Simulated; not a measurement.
# Ab initio melt-quench of B22.5Ba6.7O60.7Si10.1 (178 atoms), part 2 of 7

Aim: cool B22.5Ba6.7O60.7Si10.1 (178 atoms) from the melt with forces from DFT, and see what structure freezes in.

Kohn-Sham DFT, PBE, PAW (set soft_2), plane waves.

The cell: 40 B, 12 Ba, 108 O and 18 Si. Sampling is at Γ alone, for a cell whose shortest periodic width is 13 Å. No spin–orbit coupling is included.

So far. Step 3 (Melting at 2800 K): Over the second half of 435 fs the temperature averages 3521 K, falling from about 3923 to 3225 K (means over the first and last quarter of that half). From first frame to last B has the largest mean square displacement, 6.0 Å² at the end; the farthest move is 5.10 Å. By the end of the lags followed (0.22 ps), the least mobile element has a mean square displacement of 1.3 Å², too little over such short lags to show that the memory of the start is lost.

### Step 4. Liquid at 2100 K

The hot cell is sampled with a Nosé–Hoover thermostat, which disturbs diffusion little, and with stress on.

input.yaml reads:

```yaml
crystal:
  lattice:
    - [12.8831, 0.0, 0.0]
    - [0.0, 12.8831, 0.0]
    - [0.0, 0.0, 12.8831]
  atoms:
    - { symbol: B, position: [0.8707, 0.18433, 0.7095] }
    - { symbol: B, position: [0.25706, 0.81138, 0.94126] }
    - { symbol: B, position: [0.60605, 0.63214, 0.17008] }
    - { symbol: B, position: [0.22193, 0.17038, 0.95449] }
    - { symbol: B, position: [0.71914, 0.79683, 0.70799] }
    - { symbol: B, position: [0.98402, 0.04273, 0.63723] }
    - { symbol: B, position: [0.59981, 0.42803, 0.87858] }
    - { symbol: B, position: [0.3978, 0.97657, 0.75372] }
    - { symbol: B, position: [0.41851, 0.60152, 0.47117] }
    - { symbol: B, position: [0.55106, 0.35446, 0.23866] }
    - { symbol: B, position: [0.45215, 0.07638, 0.20052] }
    - { symbol: B, position: [0.82607, 0.26214, 0.34488] }
    - { symbol: B, position: [0.95293, 0.6759, 0.87009] }
    - { symbol: B, position: [0.19069, 0.07572, 0.24407] }
    - { symbol: B, position: [0.05254, 0.11347, 0.46613] }
    - { symbol: B, position: [0.11715, 0.16575, 0.13424] }
    - { symbol: B, position: [0.70311, 0.44621, 0.31942] }
    - { symbol: B, position: [0.12531, 0.27364, 0.35876] }
    - { symbol: B, position: [0.46654, 0.88217, 0.45893] }
    - { symbol: B, position: [0.06843, 0.43502, 0.61862] }
    - { symbol: B, position: [0.18257, 0.86701, 0.46142] }
    - { symbol: B, position: [0.62693, 0.12081, 0.14737] }
    - { symbol: B, position: [0.1484, 0.53409, 0.20069] }
    - { symbol: B, position: [0.03304, 0.32319, 0.20235] }
    - { symbol: B, position: [0.72835, 0.33388, 0.16213] }
    - { symbol: B, position: [0.83753, 0.88454, 0.32383] }
    - { symbol: B, position: [0.0699, 0.89424, 0.56462] }
    - { symbol: B, position: [0.38836, 0.22119, 0.40534] }
    - { symbol: B, position: [0.87621, 0.52548, 0.33231] }
    - { symbol: B, position: [0.88404, 0.45676, 0.1284] }
    - { symbol: B, position: [0.68562, 0.49303, 0.6901] }
    - { symbol: B, position: [0.30872, 0.05847, 0.06762] }
    [... 140 atom lines left out ...]
    - { symbol: Si, position: [0.31233, 0.56988, 0.77059] }
    - { symbol: Si, position: [0.71492, 0.88618, 0.49353] }
    - { symbol: Si, position: [0.21238, 0.84768, 0.13278] }
    - { symbol: Si, position: [0.83377, 0.06881, 0.37856] }
    - { symbol: Si, position: [0.04075, 0.56249, 0.99979] }
    - { symbol: Si, position: [0.77031, 0.84581, 0.91972] }
kpoints:
  mp_grid: { grid: [1, 1, 1] }
hamiltonian:
  xc: pbe
scf:
  occupations: { method: fermi_dirac, width: 0.181 }
output:
  forces: true
  stress: true
md:
  timestep: 1.5
  n_steps: 290
  ensemble: nvt_nose_hoover
  temperature: 2100
  initial_velocities: maxwell_boltzmann
  seed: 1937
```

On the command line:

```console
$ dft run input.yaml --threads 32 --pin off --max-ram 92160MiB --backend cuda --events-out ev --progress --plain --runs-dir out --max-vram 78GiB
```

Numbers of over 12 decimals in the logs are rounded to 6 here.

The program printed:

```text
[...]
Warning: output.stress: scf.convergence.dr2_threshold = 1e-7 eV (the SCF's general default) is looser than the 1.08e-8 eV advised for a printed stress (1e-10 eV for each atom of the cell: 178, of which 108 are counted). What an SCF threshold leaves in a stress goes as its square root, and in the free energy as the threshold itself, and one threshold admits the most on a small cell: [...]
[...]
Crystal: 178 atoms, lattice volume = 2138.263 Å³
Basis set: ecut = 420 eV, 41851 PW (Γ), exchange–correlation on 180×180×180 points (8 copies of the dense FFT grid, shifted against one another)
Bands: 678, of which v1, the nominal top of the filled ones, is band 480 counted from 1 (479 counted from 0)
Symmetry: 1 space group operations
k-points: 1
[...]
SCF iter   1: F=—  HF=-150436.738505 eV  |F-HF|=—  |Δ(HF+E_count)|=         —  Δρ=7.88e-3  dr2=2.52e0  ethr=1.77e-3  ⟨swp⟩=7.0  Hψ=3081  notcnv=0  defer=123
[...]
SCF 1 converged in 15 iterations: F = -150436.441668 eV  dr2 = 3.14e-8
[...]
md step    21: t =    31.50 fs  T =  2609.5 K  F+E_penalty+E_count = -150449.11998604 eV  E_kin = 59.702958 eV  conserved = -150388.47812432 eV  P_inst = 9.1027 GPa  (12 SCF iters)
[... from here on, the SCF cycles and remarks between the steps are left out ...]
md step    51: t =    76.50 fs  T =  2829.4 K  F+E_penalty+E_count = -150459.21522147 eV  E_kin = 64.732847 eV  conserved = -150388.54122853 eV  P_inst = 8.2209 GPa  (9 SCF iters)
md step    81: t =   121.50 fs  T =  2409.0 K  F+E_penalty+E_count = -150454.92360147 eV  E_kin = 55.115492 eV  conserved = -150388.49125769 eV  P_inst = 7.5506 GPa  (8 SCF iters)
md step   111: t =   166.50 fs  T =  2456.6 K  F+E_penalty+E_count = -150460.65037652 eV  E_kin = 56.204483 eV  conserved = -150388.51651055 eV  P_inst = 7.8344 GPa  (9 SCF iters)
md step   141: t =   211.50 fs  T =  2411.2 K  F+E_penalty+E_count = -150465.44296533 eV  E_kin = 55.165383 eV  conserved = -150388.53643843 eV  P_inst = 9.3386 GPa  (12 SCF iters)
md step   171: t =   256.50 fs  T =  2410.4 K  F+E_penalty+E_count = -150470.76382675 eV  E_kin = 55.147784 eV  conserved = -150388.62654246 eV  P_inst = 9.9464 GPa  (8 SCF iters)
md step   201: t =   301.50 fs  T =  2116.9 K  F+E_penalty+E_count = -150468.03472898 eV  E_kin = 48.433057 eV  conserved = -150388.55319619 eV  P_inst = 5.2414 GPa  (9 SCF iters)
md step   231: t =   346.50 fs  T =  2292.7 K  F+E_penalty+E_count = -150475.92956403 eV  E_kin = 52.455477 eV  conserved = -150388.64979510 eV  P_inst = 9.4541 GPa  (8 SCF iters)
md step   255: t =   382.50 fs  T =  2187.9 K  F+E_penalty+E_count = -150476.96887122 eV  E_kin = 50.058082 eV  conserved = -150388.71401314 eV  P_inst = 6.7233 GPa  (8 SCF iters)
md step   258: t =   387.00 fs  T =  2294.3 K  F+E_penalty+E_count = -150479.77011203 eV  E_kin = 52.492256 eV  conserved = -150388.67716285 eV  P_inst = 7.4245 GPa  (7 SCF iters)
md step   261: t =   391.50 fs  T =  2255.8 K  F+E_penalty+E_count = -150479.32825495 eV  E_kin = 51.609402 eV  conserved = -150388.70596950 eV  P_inst = 8.4859 GPa  (8 SCF iters)
md step   264: t =   396.00 fs  T =  2153.8 K  F+E_penalty+E_count = -150477.33359557 eV  E_kin = 49.277697 eV  conserved = -150388.64638666 eV  P_inst = 8.5713 GPa  (9 SCF iters)
md step   267: t =   400.50 fs  T =  2209.5 K  F+E_penalty+E_count = -150479.04600812 eV  E_kin = 50.550945 eV  conserved = -150388.69896223 eV  P_inst = 7.2221 GPa  (8 SCF iters)
md step   270: t =   405.00 fs  T =  2247.6 K  F+E_penalty+E_count = -150480.35727191 eV  E_kin = 51.423298 eV  conserved = -150388.74382999 eV  P_inst = 6.4141 GPa  (12 SCF iters)
md step   273: t =   409.50 fs  T =  2156.6 K  F+E_penalty+E_count = -150478.55331073 eV  E_kin = 49.341557 eV  conserved = -150388.63473360 eV  P_inst = 6.9027 GPa  (9 SCF iters)
md step   276: t =   414.00 fs  T =  2252.8 K  F+E_penalty+E_count = -150481.23236520 eV  E_kin = 51.541100 eV  conserved = -150388.73270502 eV  P_inst = 6.6924 GPa  (10 SCF iters)
md step   279: t =   418.50 fs  T =  2221.6 K  F+E_penalty+E_count = -150480.84286921 eV  E_kin = 50.829149 eV  conserved = -150388.66428823 eV  P_inst = 6.4901 GPa  (10 SCF iters)
md step   282: t =   423.00 fs  T =  2249.6 K  F+E_penalty+E_count = -150481.89832262 eV  E_kin = 51.469405 eV  conserved = -150388.69297289 eV  P_inst = 6.2224 GPa  (8 SCF iters)
md step   285: t =   427.50 fs  T =  2233.8 K  F+E_penalty+E_count = -150481.96674673 eV  E_kin = 51.106708 eV  conserved = -150388.72892126 eV  P_inst = 6.4543 GPa  (8 SCF iters)
md step   288: t =   432.00 fs  T =  2101.0 K  F+E_penalty+E_count = -150479.20377498 eV  E_kin = 48.068530 eV  conserved = -150388.62899490 eV  P_inst = 6.9563 GPa  (8 SCF iters)
md step   289: t =   433.50 fs  T =  2129.5 K  F+E_penalty+E_count = -150480.03042699 eV  E_kin = 48.721373 eV  conserved = -150388.68215683 eV  P_inst = 6.7455 GPa  (8 SCF iters)
md step   290: t =   435.00 fs  T =  2174.5 K  F+E_penalty+E_count = -150481.23962364 eV  E_kin = 49.750517 eV  conserved = -150388.74045681 eV  P_inst = 6.3885 GPa  (11 SCF iters)
SCF converged after 11 iterations
Free energy (F): -150481.239624 eV
[...]
Internal energy: -150481.181199 eV  (E = F + TS)
E sigma→0 (E₀):  -150481.210411 eV
Entropy (-TS):   -0.058425 eV (-0.328 meV/atom)
Fermi energy:    7.129128 eV
[...]
--- Forces (eV/Å), atoms counted from 1 ---
[... 178 lines of forces left out ...]
  max |Σ_I F_I| component: 1.11e-4 eV/Å
--- Stress (GPa, compression-positive) ---
        1.448854       1.899143      -0.362536
        1.899144       4.380703      -0.149178
       -0.362533      -0.149182       5.838397
  P = ⅓ Tr σ = 3.8893 GPa (38.893 kbar)
--- MD trajectory: 290 steps, t = 0.0 → 435.0 fs ---
[...]
conserved energy: peak-to-peak 3.942e-1 eV (2.215e-3 eV/atom) over 435.0 fs
```

Wall time 4.1 min (1 × NVIDIA GB200 with 32 threads of Arm Neoverse V2, shared host); peak memory 1.7 GiB.

That memory is the host's.

The program notes that the SCF threshold is loose for the stress.

The trajectory, sampled:

```tsv
time (fs)	T (K)	potential (meV/atom)	conserved (meV/atom)
0.0	2100	0.0	0.00
31.5	2610	-71.2	-0.46
58.5	2518	-73.3	-0.31
90.0	2392	-83.1	-0.70
117.0	2438	-105.3	-0.55
148.5	2460	-124.6	-0.38
175.5	2471	-143.6	-0.51
207.0	2565	-179.9	-1.48
234.0	2148	-145.1	-0.84
265.5	2179	-168.3	-1.15
289.5	2125	-173.3	-1.13
319.5	2224	-199.4	-1.29
346.5	2293	-221.8	-1.43
378.0	2060	-208.6	-1.23
405.0	2248	-246.7	-1.96
435.0	2175	-251.7	-1.94
```

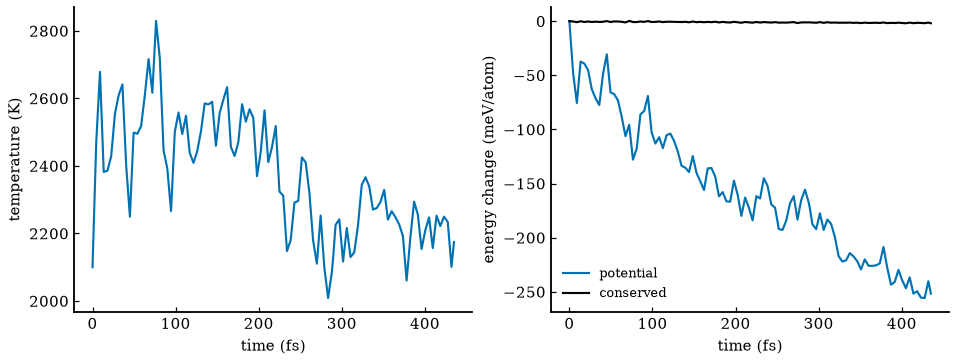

Temperature and energies against time.

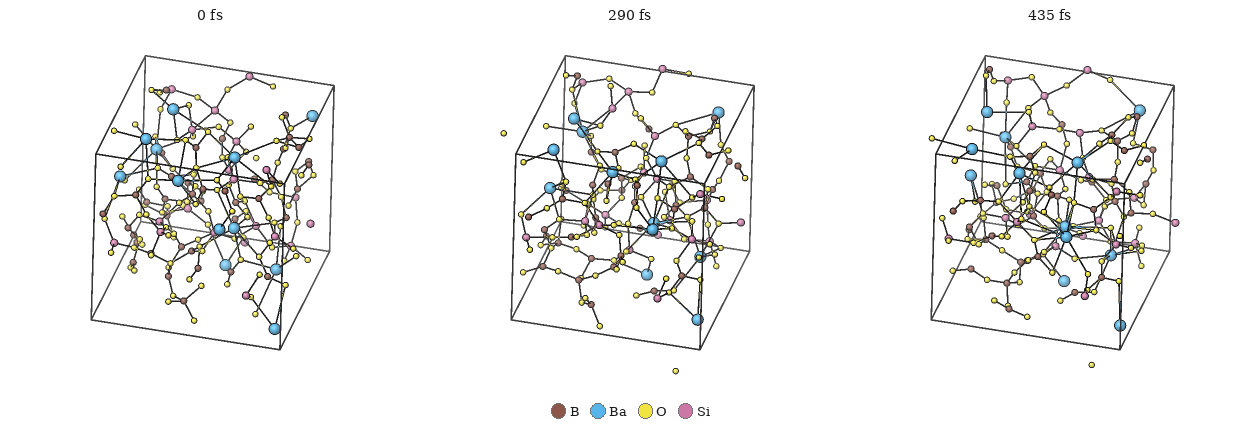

3 frames of the run. Bonds to atoms that aren't drawn are left out.

Mean square displacement from the first frame to the last: B 1.7 Å², Ba 1.1 Å², O 2.7 Å², Si 1.4 Å².

Mean square displacement against time lag:

```tsv
time lag (fs)	B (Å²)	Ba (Å²)	O (Å²)	Si (Å²)
1.5	0.00131	1.0e-4	8.2e-4	4.7e-4
19.5	0.106	0.0175	0.0965	0.0569
37.5	0.185	0.0626	0.227	0.125
64.5	0.269	0.173	0.407	0.217
82.5	0.350	0.268	0.524	0.275
100.5	0.411	0.372	0.638	0.329
118.5	0.464	0.480	0.743	0.381
136.5	0.518	0.585	0.846	0.434
154.5	0.567	0.685	0.946	0.486
181.5	0.645	0.822	1.11	0.577
199.5	0.703	0.903	1.24	0.653
217.5	0.773	0.974	1.36	0.729
```

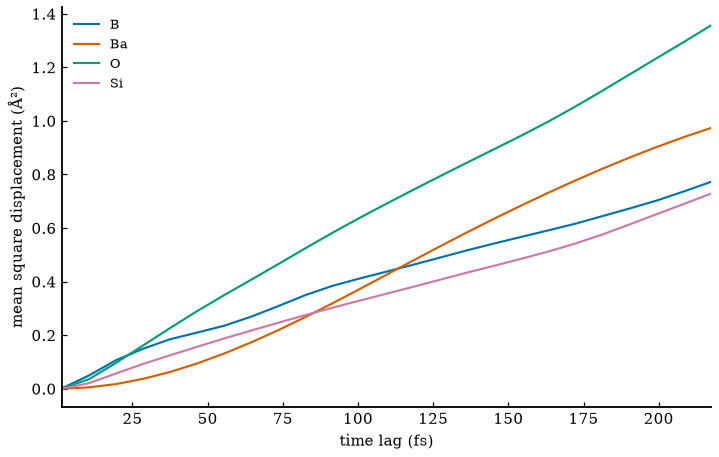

Mean square displacement, plotted against time lag.

Over the second half of 435 fs the temperature averages 2237 K with swings of 99 K r.m.s. The conserved energy stays within 2.2 meV/atom, peak to peak. From first frame to last O has the largest mean square displacement, 2.7 Å² at the end; the farthest move is 4.10 Å. By the end of the lags followed (0.22 ps), the least mobile element has a mean square displacement of 0.73 Å², too little over such short lags to show that the memory of the start is lost. The potential energy still drifts by -56 meV/atom between the last two quarters, so the cell isn't at equilibrium and its averages are those of a relaxing fluid. The run spans 0.43 ps, too short for its means to be equilibrium values.

### Step 5. Structure statistics late in the run

The g(r) is a mean over the second half; what follows it is taken at the last frame.

Density 3.35 g/cm³, 12.01 Å³ an atom.

Mean of 14 frames. Pair distribution functions g(r), in bins of 0.2 Å:

```tsv
r (Å)	total	O-O	O-B	O-Si	O-Ba	B-B	B-Si
1.10	0.04	0.00	0.17	0.00	0.00	0.00	0.00
1.30	1.72	0.00	6.30	0.00	0.00	0.00	0.00
1.50	1.70	0.00	4.90	3.00	0.00	0.00	0.00
1.70	1.05	0.00	0.81	6.77	0.00	0.00	0.00
1.90	0.22	0.01	0.14	1.43	0.00	0.02	0.00
2.10	0.19	0.29	0.12	0.24	0.03	0.22	0.09
2.30	0.84	1.74	0.15	0.21	0.62	1.29	0.37
2.50	1.29	2.46	0.28	0.18	1.62	1.80	1.50
2.70	1.21	1.71	0.55	0.31	1.96	1.75	2.58
2.90	1.04	1.15	0.90	0.52	1.52	0.80	2.40
3.10	0.98	0.84	1.12	0.80	1.19	0.71	1.33
3.30	0.98	0.75	1.29	1.04	0.97	0.70	0.59
3.50	1.08	0.69	1.48	1.21	0.93	1.19	0.68
3.70	1.04	0.79	1.31	1.36	0.73	0.98	0.76
3.90	1.06	0.82	1.25	1.54	0.71	0.94	0.97
4.10	1.00	0.90	0.99	1.25	0.88	0.95	1.04
4.30	0.99	1.08	0.87	0.98	0.99	1.01	1.06
4.50	1.00	1.19	0.80	0.84	1.22	0.93	1.16
4.70	1.02	1.19	0.83	0.87	1.25	1.08	1.01
4.90	1.02	1.12	0.91	0.83	1.17	1.22	1.15
5.10	0.99	1.04	0.99	0.89	0.95	1.10	1.06
5.30	0.97	0.94	1.04	0.92	0.89	1.03	1.02
5.50	0.97	0.96	1.02	0.98	0.82	0.92	0.82
5.70	0.98	0.89	1.14	1.01	0.92	0.88	0.91
5.90	1.00	0.95	1.08	1.10	0.88	0.97	0.94
6.10	1.01	0.98	1.04	1.10	0.90	1.08	0.89
6.30	1.00	1.00	1.02	1.02	0.97	1.06	0.94
```

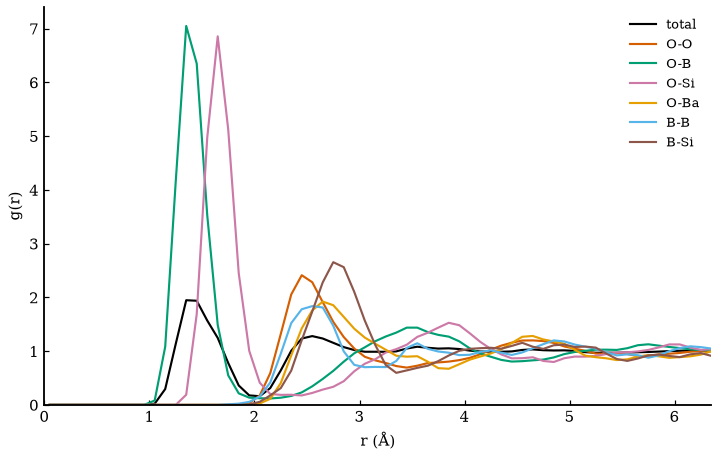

Pair distribution functions, lightly smoothed.

Bonds by pair of elements; cutoffs follow the first minimum of g(r), held within bounds set by covalent radii, and pairs that aren't listed don't count as bonded:

```tsv
pair A-B	cutoff (Å)	bonds	mean length (Å)	spread (Å)	shortest (Å)	B about A	A about B
O-B	1.83	125	1.43	0.123	1.18	1.16	3.12
O-Si	2.16	76	1.71	0.13	1.50	0.704	4.22
O-Ba	3.43	95	2.89	0.289	2.30	0.88	7.92
```

The cutoff for O-Ba falls short of the minimum of g(r), so counts run low and odd coordinations can be artefacts.

How many atoms have how many bonded neighbours:

```tsv
element	mean	2	3	4	5	7	8	9	10
B	3.12	2	31	7	0	0	0	0	0
Ba	7.92	0	0	0	1	3	4	3	1
O	2.74	44	49	14	1	0	0	0	0
Si	4.22	0	0	14	4	0	0	0	0
```

Oxygen atoms by the number of network formers (Si, P, Ge, B, Al, As, Ga) bound to them:

```tsv
network formers bound to O	O atoms	per cent
0	0	0
1	19	17.6
2	85	78.7
3	4	3.7
```

Network units: each former by its oxygen neighbours and how many of them bridge to another former:

```tsv
former	O neighbours	bridging O	atoms
Si	4	2	2
Si	4	3	2
Si	4	4	10
Si	5	5	4
B	2	0	2
B	3	1	1
B	3	2	7
B	3	3	23
B	4	4	7
```

Rings of the network by King's shortest-path rule, up to 12 atoms, one path for each pair of neighbours; H, halogens, alkali and alkaline-earth atoms are left out, and the last column divides by all other atoms, bonded or not:

```tsv
ring size (atoms)	rings	per network atom
4	2	0.012
6	3	0.018
8	6	0.036
10	9	0.054
12	14	0.084
```

First main peaks of g(r), for some of the pairs, lie near 2.5 Å (O-O), 1.4 Å (O-B), 1.7 Å (O-Si), 2.7 Å (O-Ba), 2.6 Å (B-B) and 2.8 Å (B-Si). 79 % of the oxygens bridge two formers (Si and B) and 18 % are non-bridging; 4 % join three. The commonest B unit has 3 oxygens, 3 of them shared with other formers (23 of 40 atoms). Rings of 12 atoms are the most common (41 % of those counted); sizes run from 4 to 12, where the search stops.

(Continued in part 3 of 7.)

[Logs are printed without paths, hosts, clocks, repeated set-up lines and the standing remarks that a program may print on its own settings, such as how far it seeks lower states.]

[Hosts, paths, dates, database ids (printed as entryN), source tags and the programs' standing remarks are cut or masked in the printed files.]
